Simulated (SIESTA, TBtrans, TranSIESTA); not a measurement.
# B chain with one bond drawn out by 0.9 Å: electron transport, part 3 of 4

Aim: the current through B chain with one bond drawn out by 0.9 Å as the bias grows, with the potential solved under bias. The current runs along the third cell vector; the first and last atoms are layers of the leads.

SIESTA 5.4.2, TranSIESTA 5.4.2 and TBtrans 5.4.2; PBE, numerical atomic orbitals (SZP), PseudoDojo norm-conserving files converted to PSML; Green functions with half-infinite leads (the session's first sound run).

So far, transmission at the Fermi level: step 4 (T(E) at 0 V, case first run) 0.719; step 6 (bias 0.1 V) 0.719. Also open channels of the lead: step 4 2.00.

### Step 7. The open system under bias, bias 0.2 V

This step: PBE, numerical atomic orbitals (SZP), PseudoDojo norm-conserving files converted to PSML; open system by non-equilibrium Green functions (TranSIESTA 5.4.2).

The bias moves on to 0.2 V from the last converged density.

DEV.fdf

```
SystemLabel DEV
NumberOfAtoms 14
NumberOfSpecies 1
%block ChemicalSpeciesLabel
  1 5 B
%endblock ChemicalSpeciesLabel
LatticeConstant 1.0 Ang
%block LatticeVectors
  9.000000 0.000000 0.000000
  0.000000 9.000000 0.000000
  0.000000 0.000000 22.600000
%endblock LatticeVectors
AtomicCoordinatesFormat Ang
%block AtomicCoordinatesAndAtomicSpecies
  4.500000 4.500000 0.775000 1
  4.500000 4.500000 2.325000 1
  4.500000 4.500000 3.875000 1
  4.500000 4.500000 5.425000 1
  4.500000 4.500000 6.975000 1
  4.500000 4.500000 8.525000 1
  4.500000 4.500000 10.075000 1
  4.500000 4.500000 12.525000 1
  4.500000 4.500000 14.075000 1
  4.500000 4.500000 15.625000 1
  4.500000 4.500000 17.175000 1
  4.500000 4.500000 18.725000 1
  4.500000 4.500000 20.275000 1
  4.500000 4.500000 21.825000 1
%endblock AtomicCoordinatesAndAtomicSpecies
XC.Functional GGA
XC.Authors PBE
PAO.BasisSize SZP
PAO.EnergyShift 0.01 Ry
PAO.SplitNorm 0.15
Mesh.Cutoff 250 Ry
ElectronicTemperature 300 K
Spin non-polarized
MaxSCFIterations 120
SCF.MustConverge true
SCF.DM.Tolerance 0.002
SCF.H.Tolerance 0.03 eV
TS.SCF.DM.Tolerance 0.0001
TS.SCF.H.Tolerance 3.675e-04 Ry
SCF.Mixer.Method Pulay
SCF.Mixer.Weight 0.1
SCF.Mixer.History 4
WriteMullikenPop 1
%block kgrid.MonkhorstPack
  1 0 0 0.0
  0 1 0 0.0
  0 0 7 0.0
%endblock kgrid.MonkhorstPack
%block TS.Elecs
  Left
  Right
%endblock TS.Elecs
%block TS.Elec.Left
  HS ELEC.TSHS
  chemical-potential Left
  semi-inf-direction -A3
  electrode-position 1
  bulk true
  Eta 0.0001 eV
  Out-of-core true
  tbt.Out-of-core false
%endblock TS.Elec.Left
%block TS.Elec.Right
  HS ELEC.TSHS
  chemical-potential Right
  semi-inf-direction +A3
  electrode-position end -1
  bulk true
  Eta 0.0001 eV
  Out-of-core true
  tbt.Out-of-core false
%endblock TS.Elec.Right
%block TS.ChemPots
  Left
  Right
%endblock TS.ChemPots
%block TS.ChemPot.Left
  mu V/2
  contour.eq
    begin
      C-Left
      T-Left
    end
%endblock TS.ChemPot.Left
%block TS.Contour.C-Left
  part circle
  from -30.0 eV + V/2 to -10 kT + V/2
  points 25
  method g-legendre
%endblock TS.Contour.C-Left
%block TS.Contour.T-Left
  part tail
  from prev to inf
  points 10
  method g-fermi
%endblock TS.Contour.T-Left
%block TS.ChemPot.Right
  mu -V/2
  contour.eq
    begin
      C-Right
      T-Right
    end
%endblock TS.ChemPot.Right
%block TS.Contour.C-Right
  part circle
  from -30.0 eV - V/2 to -10 kT - V/2
  points 25
  method g-legendre
%endblock TS.Contour.C-Right
%block TS.Contour.T-Right
  part tail
  from prev to inf
  points 10
  method g-fermi
%endblock TS.Contour.T-Right
TS.Elecs.Neglect.Principal true
TS.Contours.Eq.Pole 2.5 eV
%block TS.Contours.nEq
  neq
%endblock TS.Contours.nEq
%block TS.Contour.nEq.neq
  part line
  from -|V|/2 - 5 kT to |V|/2 + 5 kT
  delta 0.02 eV
  method mid-rule
%endblock TS.Contour.nEq.neq
SaveElectrostaticPotential true
DM.UseSaveDM true
SolutionMethod transiesta
TS.Voltage 0.2 eV
TS.SCF.dQ.Converge false
TS.Contours.nEq.Eta 0.005 eV
```

Launch:

```bash
$ OMP_NUM_THREADS=1 mpirun -n 2 siesta DEV.fdf > main.scf0.2.out
```

Log:

```text
[...]
initatomlists: Number of atoms, orbitals, and projectors:     14   126   112
siesta: k-grid: Number of k-points = 4
ts: Voltage                                         =    0.2000 Volts
Attempting to read DM, EDM from TSDE file... Succeeded...
InitMesh: MESH = 90 x 90 x 216 = 1749600
[...]
iscf     Eharris(eV)        E_KS(eV)     FreeEng(eV)     dDmax    Ef(eV) dHmax(eV)
[...]
ts-scf:    6    -1563.457662    -1563.449596    -1563.449596  0.000104 -6.560800  0.001838
ts-q:    10.808    13.944     1.139    13.944     1.140 -0.856E-04
[...]
ts-q:    10.808    13.944     1.139    13.944     1.140 -0.533E-04
ts-scf:    9    -1563.450051    -1563.450205    -1563.450205  0.000014 -6.560800  0.000217
[...]
SCF Convergence by DM+H criterion
max |DM_out - DM_in|         :     0.0000143025
max |H_out - H_in|      (eV) :     0.0002169732
     Q(TS) - Q(dev)          :    -0.0000533191
SCF cycle converged after 9 iterations
Total charge                  [Q]  :     41.99995
Excess charge                [dQ]  : -5.33191E-05
siesta:         Total =   -1080.134016
siesta:         Fermi =      -6.560800
dhscf: Vacuum level (max, mean) =    0.051369   -0.127410 eV
Job completed
```

Elapsed: 12 s, on 2 MPI ranks of Arm Neoverse V1, shared host; peak memory 0.56 GiB.

Electrostatic, mean over the points within 1.5 Å of the atoms' projections. Potential energy less that at 0 V, bias 0.2 V against z:

```tsv
z (Å)	potential energy less that at 0 V, bias 0.2 V (eV)
0	0.1000
2	0.0905
4	0.0822
6	0.0806
8	0.0876
10	0.0851
12	-0.0234
14	-0.0901
16	-0.0827
18	-0.0817
20	-0.0888
22	-0.0981
```

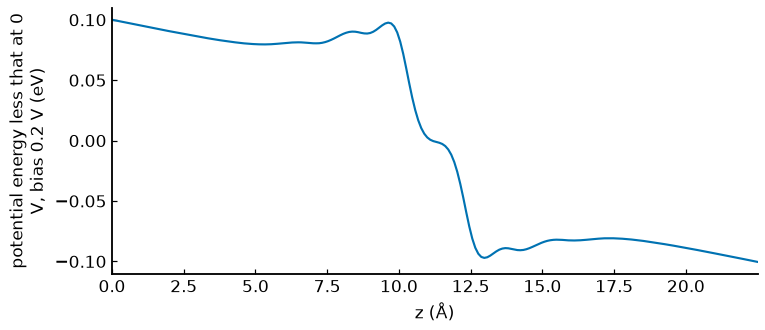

Potential energy less that at 0 V, bias 0.2 V, plotted against z.

The open region is not held to a fixed charge; it ends 5.3e-5 electron under neutrality, which is small.

### Step 8. Transmission and current under bias, bias 0.2 V

This step: PBE, numerical atomic orbitals (SZP), PseudoDojo norm-conserving files converted to PSML; open system by non-equilibrium Green functions (TBtrans 5.4.2).

TBT.fdf

```
TS.Voltage 0.2 eV
%block TBT.k
  1 0 0 0.0
  0 1 0 0.0
  0 0 1 0.0
%endblock TBT.k
%block TBT.Contour.line
  from -2.0125 eV to 2.0125 eV
  delta 0.025 eV
  method mid-rule
%endblock TBT.Contour.line
TBT.T.Bulk true
TBT.DOS.Gf true
TBT.T.Eig 3
TBT.Elecs.Eta 0.0001 eV
TBT.DOS.A true
TBT.Current.Orb true
%include DEV.fdf
```

Launch:

```bash
$ OMP_NUM_THREADS=1 mpirun -n 2 tbtrans TBT.fdf > main.tbt0.2.out
```

Log:

```text
[set-up: chosen lines alone; mixer, timer, moment and ruler lines and repeats of a warning are left out throughout]
                           *  WELCOME TO TBtrans  *
reinit: Reading from file TBT.fdf
reinit: System Label: DEV
tbt: Number of transport k-points = 1
tbt: Electronic temperature (reference)             =  300.0000 K
tbt: Voltage                                        =    0.2000 Volts
tbt:           >> Electrodes <<
tbt: >> Left
tbt:   Chemical shift                               =    0.100000 eV
tbt:   Electronic temperature                       =  300.000000 K
[...]
tbt:   Electronic temperature                       =  300.000000 K
tbt:   Electrode self-energy imaginary Eta          =  0.1000E-03 eV
ts:              >> TBtrans contour <<
 Left principal cell is perfect!
 Right principal cell is perfect!
Region (4): [A]-device
  [ 6 -- 9 ]
  [ 1 -- 5 ]
  [ 6 -- 9 ]
  [ 10 -- 14 ]
  [ 6 -- 9 ]
Region (2): [TRI] device region
tbt: [memory] sum of electrode and sparse: 442.688 kB
tbt: Estimated file size of DEV.TBT.nc: 929.734 kB
[...]
Currents (ensure entire Fermi function window):
Left -> Right, V [V] / I [A]: 0.200000     V / 0.557149E-05 A
Left -> Right, V [V] / P [W]: 0.200000     V / -.560507E-06 W
```

The job ended after 1.5 s (2 MPI ranks; peak memory 0.18 GiB).

One spin; bias 0.2 V; set to 0 where a lead has no channel. Transmission against energy, zero at the mean Fermi level:

```tsv
energy (eV)	transmission
-2.0000	0
-1.7500	0
-1.5000	0
-1.2500	0
-1.0000	0
-0.7500	0.269
-0.5000	0.648
-0.2500	0.723
-0.1500	0.727
0.0000	0.720
0.2500	0.691
0.5000	0.656
0.7500	0.624
1.0000	0.596
1.2500	0.574
1.5000	0.557
1.7500	0.546
2.0000	0.540
```

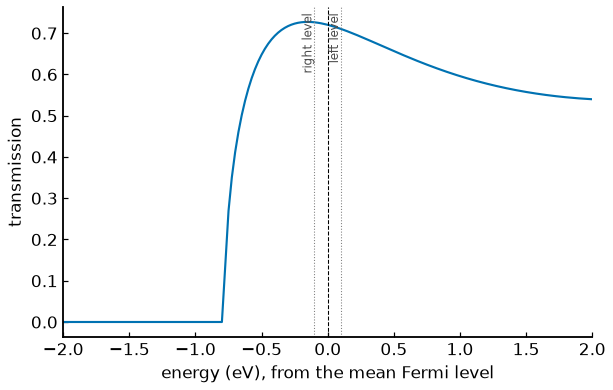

Transmission, plotted against energy.

The current is 11.1 μA for both spins, so I/V is 0.719 G0. TBtrans prints one spin, half of that. By hand: Landauer's sum over the window from -0.1 to 0.1 eV: T at five even points is 0.726, 0.724, 0.720, 0.716, 0.710, Simpson's rule gives a mean of 0.720, and I ≈ 77.48 µS × 0.720 × 0.2 V = 11.1 μA, with sharp Fermi edges.

### Step 9. Self-consistent junction under bias, bias 0.4 V

This step: PBE, numerical atomic orbitals (SZP), PseudoDojo norm-conserving files converted to PSML; open system by non-equilibrium Green functions (TranSIESTA 5.4.2).

The bias moves on to 0.4 V from the last converged density.

DEV.fdf, as its differences from that of step 7:

```diff
@@ -134,3 +134,3 @@
 SolutionMethod transiesta
-TS.Voltage 0.2 eV
+TS.Voltage 0.4 eV
 TS.SCF.dQ.Converge false
```

Launch:

```bash
$ OMP_NUM_THREADS=1 mpirun -n 2 siesta DEV.fdf > main.scf0.4.out
```

Log:

```text
[...]
initatomlists: Number of atoms, orbitals, and projectors:     14   126   112
siesta: k-grid: Number of k-points = 4
ts: Voltage                                         =    0.4000 Volts
Attempting to read DM, EDM from TSDE file... Succeeded...
InitMesh: MESH = 90 x 90 x 216 = 1749600
[...]
iscf     Eharris(eV)        E_KS(eV)     FreeEng(eV)     dDmax    Ef(eV) dHmax(eV)
[...]
ts-scf:    6    -1563.439485    -1563.414171    -1563.414171  0.000361 -6.560800  0.003873
ts-q:    10.810    13.944     1.136    13.944     1.140 -0.131E-02
[...]
ts-q:    10.810    13.944     1.136    13.944     1.140 -0.111E-02
ts-scf:    9    -1563.415816    -1563.416265    -1563.416265  0.000026 -6.560800  0.000585
[...]
SCF Convergence by DM+H criterion
max |DM_out - DM_in|         :     0.0000262007
max |H_out - H_in|      (eV) :     0.0005846599
     Q(TS) - Q(dev)          :    -0.0011130262
SCF cycle converged after 9 iterations
Total charge                  [Q]  :     41.99889
Excess charge                [dQ]  : -1.11303E-03
siesta:         Total =   -1080.100076
siesta:         Fermi =      -6.560800
dhscf: Vacuum level (max, mean) =    0.151366   -0.128690 eV
Job completed
```

It took 12 s on 2 MPI ranks; peak memory 0.59 GiB.

Electrostatic, mean over the points within 1.5 Å of the atoms' projections. Table of potential energy less that at 0 V, bias 0.4 V by z:

```tsv
z (Å)	potential energy less that at 0 V, bias 0.4 V (eV)
0	0.200
2	0.181
4	0.163
6	0.158
8	0.170
10	0.168
12	-0.0496
14	-0.182
16	-0.167
18	-0.164
20	-0.178
22	-0.196
```

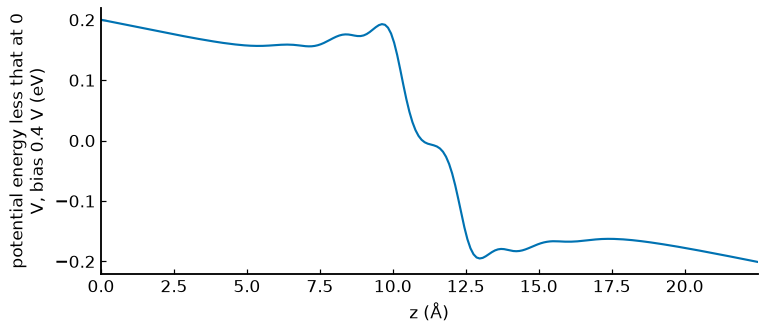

Potential energy less that at 0 V, bias 0.4 V against z.

The open region is not held to a fixed charge; it ends 0.0011 electron under neutrality, which is small.

### Step 10. Transmission and current under bias, bias 0.4 V

This step: PBE, numerical atomic orbitals (SZP), PseudoDojo norm-conserving files converted to PSML; open system by non-equilibrium Green functions (TBtrans 5.4.2).

TBT.fdf, as its differences from that of step 8:

```diff
@@ -1,2 +1,2 @@
-TS.Voltage 0.2 eV
+TS.Voltage 0.4 eV
 %block TBT.k
```

Launch:

```bash
$ OMP_NUM_THREADS=1 mpirun -n 2 tbtrans TBT.fdf > main.tbt0.4.out
```

Log:

```text
[set-up: chosen lines alone; mixer, timer, moment and ruler lines and repeats of a warning are left out throughout]
                           *  WELCOME TO TBtrans  *
reinit: Reading from file TBT.fdf
reinit: System Label: DEV
tbt: Number of transport k-points = 1
tbt: Electronic temperature (reference)             =  300.0000 K
tbt: Voltage                                        =    0.4000 Volts
tbt:           >> Electrodes <<
tbt: >> Left
tbt:   Chemical shift                               =    0.200000 eV
tbt:   Electronic temperature                       =  300.000000 K
[...]
tbt:   Electronic temperature                       =  300.000000 K
tbt:   Electrode self-energy imaginary Eta          =  0.1000E-03 eV
ts:              >> TBtrans contour <<
 Left principal cell is perfect!
 Right principal cell is perfect!
Region (4): [A]-device
  [ 6 -- 9 ]
  [ 1 -- 5 ]
  [ 6 -- 9 ]
  [ 10 -- 14 ]
  [ 6 -- 9 ]
Region (2): [TRI] device region
tbt: [memory] sum of electrode and sparse: 442.688 kB
tbt: Estimated file size of DEV.TBT.nc: 929.734 kB
[...]
Currents (ensure entire Fermi function window):
Left -> Right, V [V] / I [A]: 0.400000     V / 0.111834E-04 A
Left -> Right, V [V] / P [W]: 0.400000     V / -.225890E-05 W
```

It took 1.5 s on 2 MPI ranks; peak memory 0.19 GiB.

One spin; bias 0.4 V; set to 0 where a lead has no channel. Transmission against energy, zero at the mean Fermi level:

```tsv
energy (eV)	transmission
-2.000	0
-1.800	0
-1.600	0
-1.400	0
-1.200	0
-1.000	0
-0.800	0
-0.600	0.516
-0.400	0.704
-0.200	0.735
-0.175	0.735
0.000	0.724
0.200	0.699
0.400	0.670
0.600	0.642
0.800	0.616
1.000	0.595
1.200	0.577
1.400	0.563
1.600	0.553
1.800	0.545
2.000	0.541
```

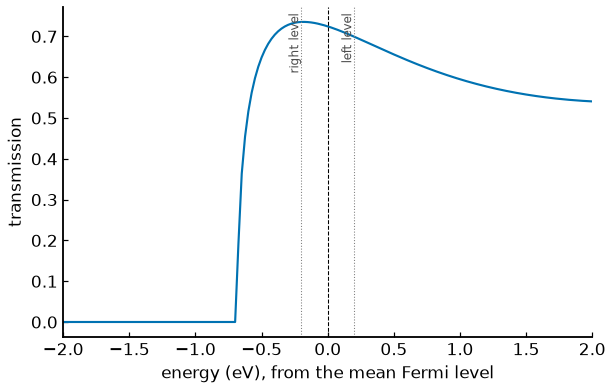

Transmission against energy.

The current is 22.4 μA for both spins, so I/V is 0.722 G0. TBtrans prints one spin, half of that.

### Step 11. The open system under bias, bias 0.7 V

This step: PBE, numerical atomic orbitals (SZP), PseudoDojo norm-conserving files converted to PSML; open system by non-equilibrium Green functions (TranSIESTA 5.4.2).

The bias moves on to 0.7 V from the last converged density.

DEV.fdf, as its differences from that of step 9:

```diff
@@ -134,3 +134,3 @@
 SolutionMethod transiesta
-TS.Voltage 0.4 eV
+TS.Voltage 0.7 eV
 TS.SCF.dQ.Converge false
```

Launch:

```bash
$ OMP_NUM_THREADS=1 mpirun -n 2 siesta DEV.fdf > main.scf0.7.out
```

Log:

```text
[...]
initatomlists: Number of atoms, orbitals, and projectors:     14   126   112
siesta: k-grid: Number of k-points = 4
ts: Voltage                                         =    0.7000 Volts
Attempting to read DM, EDM from TSDE file... Succeeded...
InitMesh: MESH = 90 x 90 x 216 = 1749600
[...]
iscf     Eharris(eV)        E_KS(eV)     FreeEng(eV)     dDmax    Ef(eV) dHmax(eV)
[...]
ts-scf:    7    -1563.301506    -1563.301309    -1563.301309  0.000209 -6.560800  0.005817
ts-q:    10.817    13.944     1.125    13.944     1.139 -0.528E-02
[...]
ts-q:    10.818    13.944     1.125    13.944     1.139 -0.517E-02
ts-scf:   10    -1563.306844    -1563.307143    -1563.307143  0.000025 -6.560800  0.000946
[...]
SCF Convergence by DM+H criterion
max |DM_out - DM_in|         :     0.0000254014
max |H_out - H_in|      (eV) :     0.0009461954
     Q(TS) - Q(dev)          :    -0.0051691440
SCF cycle converged after 10 iterations
Total charge                  [Q]  :     41.99483
Excess charge                [dQ]  : -5.16914E-03
siesta:         Total =   -1079.990954
siesta:         Fermi =      -6.560800
dhscf: Vacuum level (max, mean) =    0.301354   -0.133672 eV
Job completed
```

It took 13 s on 2 MPI ranks; peak memory 0.6 GiB.

Electrostatic, mean over the points within 1.5 Å of the atoms' projections. Table of potential energy less that at 0 V, bias 0.7 V by z:

```tsv
z (Å)	potential energy less that at 0 V, bias 0.7 V (eV)
0	0.350
2	0.313
4	0.278
6	0.262
8	0.277
10	0.287
12	-0.0956
14	-0.317
16	-0.296
18	-0.287
20	-0.310
22	-0.343
```

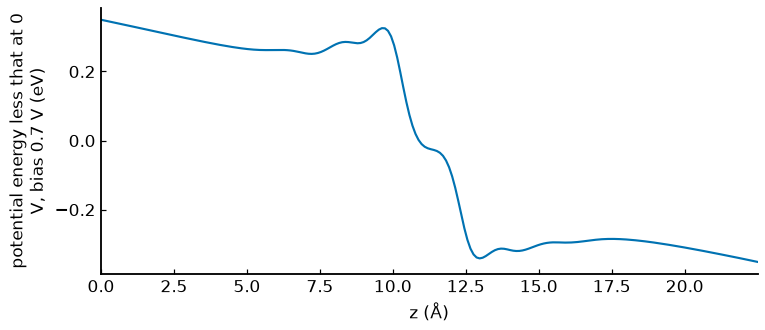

Potential energy less that at 0 V, bias 0.7 V against z.

The open region is not held to a fixed charge; it ends 0.0052 electron under neutrality, which is small.

### Step 12. Side by side

Results by setting:

```tsv
bias (V)	excess charge of the open region (e)
0.1	1.57e-4
0.2	-5.33e-5
0.4	-0.00111
0.7	-0.00517
```

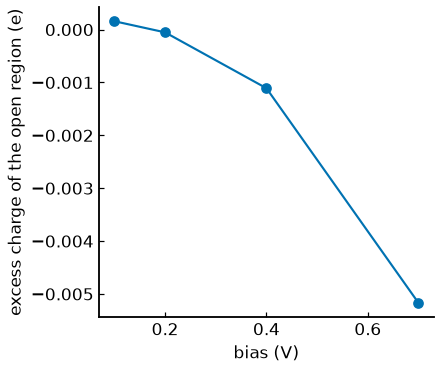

The series as plots.

The runs together. The potential energy less that at 0 V by z:

```tsv
z (Å)	0.1 (eV)	0.2 (eV)	0.4 (eV)	0.7 (eV)
0.0	0.0500	0.1000	0.200	0.350
2.5	0.0442	0.0883	0.176	0.304
5.0	0.0402	0.0797	0.157	0.265
7.5	0.0418	0.0820	0.159	0.255
10.0	0.0431	0.0851	0.168	0.287
12.5	-0.0376	-0.0758	-0.153	-0.270
15.0	-0.0417	-0.0843	-0.171	-0.302
17.5	-0.0403	-0.0809	-0.163	-0.285
20.0	-0.0444	-0.0888	-0.178	-0.310
```

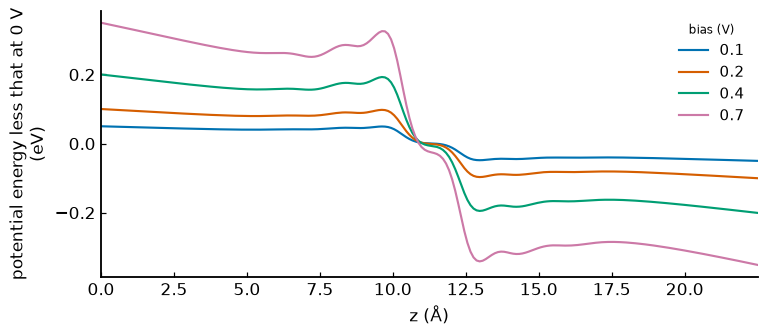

Potential energy less that at 0 V, plotted against z.

### Step 13. Transmission and current under bias, bias 0.7 V

This step: PBE, numerical atomic orbitals (SZP), PseudoDojo norm-conserving files converted to PSML; open system by non-equilibrium Green functions (TBtrans 5.4.2).

TBT.fdf, as its differences from that of step 10:

```diff
@@ -1,2 +1,2 @@
-TS.Voltage 0.4 eV
+TS.Voltage 0.7 eV
 %block TBT.k
```

Launch:

```bash
$ OMP_NUM_THREADS=1 mpirun -n 2 tbtrans TBT.fdf > main.tbt0.7.out
```

Log:

```text
[set-up: chosen lines alone; mixer, timer, moment and ruler lines and repeats of a warning are left out throughout]
                           *  WELCOME TO TBtrans  *
reinit: Reading from file TBT.fdf
reinit: System Label: DEV
tbt: Number of transport k-points = 1
tbt: Electronic temperature (reference)             =  300.0000 K
tbt: Voltage                                        =    0.7000 Volts
tbt:           >> Electrodes <<
tbt: >> Left
tbt:   Chemical shift                               =    0.350000 eV
tbt:   Electronic temperature                       =  300.000000 K
[...]
tbt:   Electronic temperature                       =  300.000000 K
tbt:   Electrode self-energy imaginary Eta          =  0.1000E-03 eV
ts:              >> TBtrans contour <<
 Left principal cell is perfect!
 Right principal cell is perfect!
Region (4): [A]-device
  [ 6 -- 9 ]
  [ 1 -- 5 ]
  [ 6 -- 9 ]
  [ 10 -- 14 ]
  [ 6 -- 9 ]
Region (2): [TRI] device region
tbt: [memory] sum of electrode and sparse: 442.688 kB
tbt: Estimated file size of DEV.TBT.nc: 929.734 kB
[...]
Currents (ensure entire Fermi function window):
Left -> Right, V [V] / I [A]: 0.700000     V / 0.199460E-04 A
Left -> Right, V [V] / P [W]: 0.700000     V / -.716413E-05 W
```

The job ended after 1.6 s (2 MPI ranks; peak memory 0.19 GiB).

One spin; bias 0.7 V; set to 0 where a lead has no channel. Table of transmission by energy, zero at the mean Fermi level:

```tsv
energy (eV)	transmission
-2.0000	0
-1.7500	0
-1.5000	0
-1.2500	0
-1.0000	0
-0.7500	0
-0.5000	0.553
-0.2500	0.778
0.0000	0.740
0.2500	0.693
0.5000	0.651
0.7500	0.617
1.0000	0.590
1.2500	0.570
1.5000	0.556
1.7500	0.547
2.0000	0.542
```

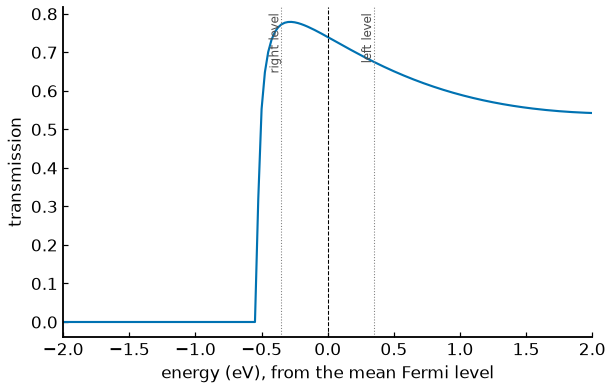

Transmission, plotted against energy.

The current is 39.9 μA for both spins, so I/V is 0.736 G0. TBtrans prints one spin, half of that.

### Step 14. The series together

The runs compared:

```tsv
bias (V)	current (A, both spins)
0.1	5.57e-6
0.2	1.11e-5
0.4	2.24e-5
0.7	3.99e-5
```

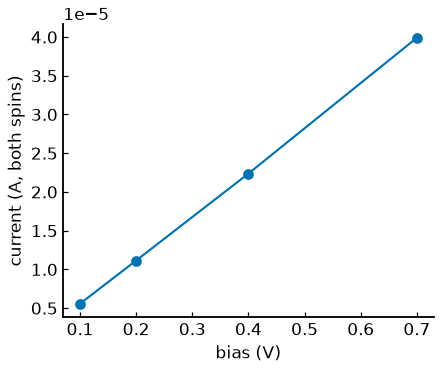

The series as plots.

The runs together. Transmission against energy, zero at the mean Fermi level:

```tsv
energy (eV)	0.1	0.2	0.4	0.7
-2.0000	0	0	0	0
-1.7500	0	0	0	0
-1.5000	0	0	0	0
-1.2500	0	0	0	0
-1.0000	0	0	0	0
-0.7500	0.349	0.269	0	0
-0.5000	0.647	0.648	0.648	0.553
-0.2500	0.721	0.723	0.733	0.778
-0.1750	0.725	0.727	0.735	0.770
-0.1500	0.725	0.727	0.735	0.766
0.0000	0.719	0.720	0.724	0.740
0.2500	0.691	0.691	0.692	0.693
0.5000	0.657	0.656	0.656	0.651
0.7500	0.624	0.624	0.622	0.617
1.0000	0.596	0.596	0.595	0.590
1.2500	0.574	0.574	0.573	0.570
1.5000	0.557	0.557	0.557	0.556
1.7500	0.546	0.546	0.547	0.547
2.0000	0.540	0.540	0.541	0.542
```

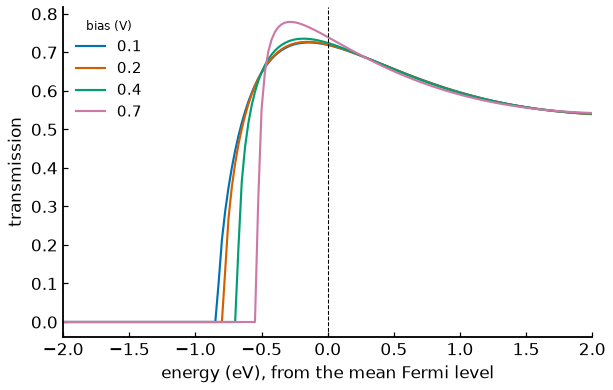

Transmission, plotted against energy.

### Step 15. Current against voltage

This step: PBE, numerical atomic orbitals (SZP), PseudoDojo norm-conserving files converted to PSML; open system by non-equilibrium Green functions (SIESTA post-processed).

The currents of all voltages are gathered, beside the estimate that a fixed zero-bias T(E) would give.

The current through one cell, both spins by bias:

```tsv
bias (V)	self-consistent (μA)	from the zero-bias transmission (μA)
0.000	0	0
0.100	5.57	5.57
0.200	11.1	11.1
0.400	22.4	22.2
0.700	39.9	38.5
```

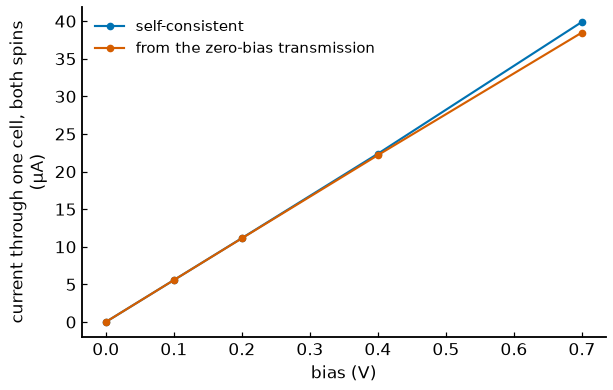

Current through one cell, both spins against bias.

(Part 3 of 4 ends here.)

[Logs are printed without paths, hosts, clocks, repeated set-up lines and the standing remarks that a program may print on its own settings, such as how far it seeks lower states.]

[Hosts, paths, dates, database ids (printed as entryN), source tags and the programs' standing remarks are cut or masked in the printed files.]

[The hand estimate by Mott's formula is printed only where it lies within 25 % of the full integral.]
